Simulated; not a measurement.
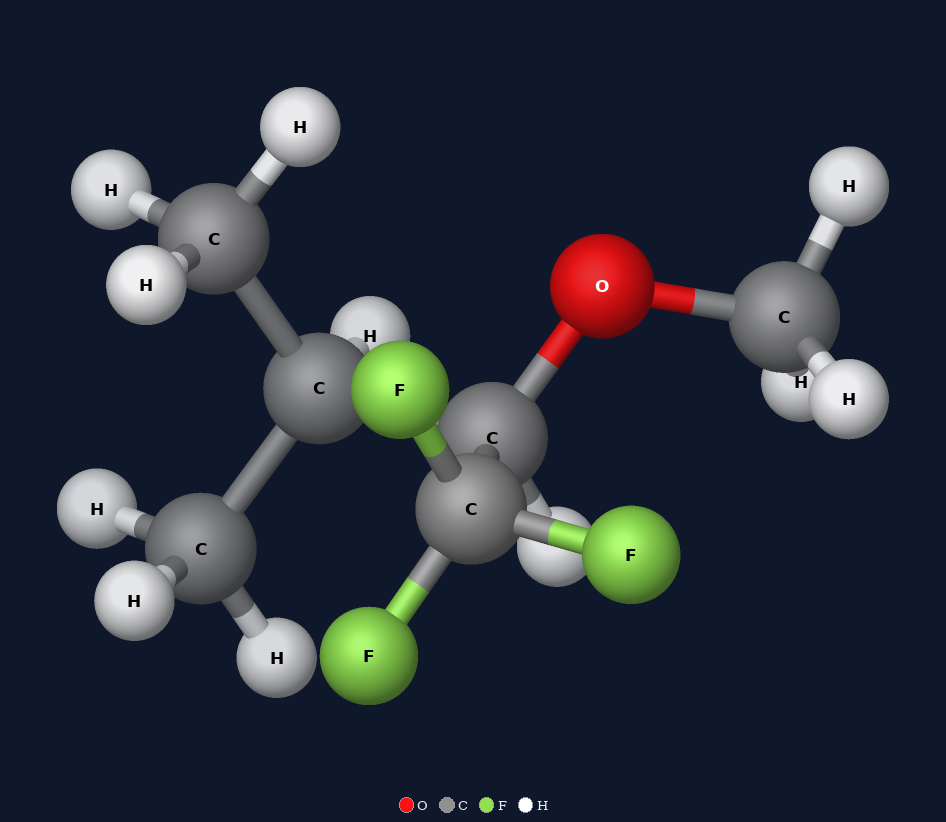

The geometry was computed by an optimisation with PBE0-D4/def2-TZVP. No frequency run is at hand to confirm it as a minimum. Method: RKS BLYP-D4/def2-TZVPP.

Computed properties:

The species is C6H11F3O.
- dispersion correction: −105.3 kJ/mol

Timing: the BLYP-D4/def2-TZVPP run behind this (21 atoms in its input) took 22 s on one NVIDIA H100 GPU, with 4 threads (processor not recorded). The GPU was shared with other jobs. The program was a development build.
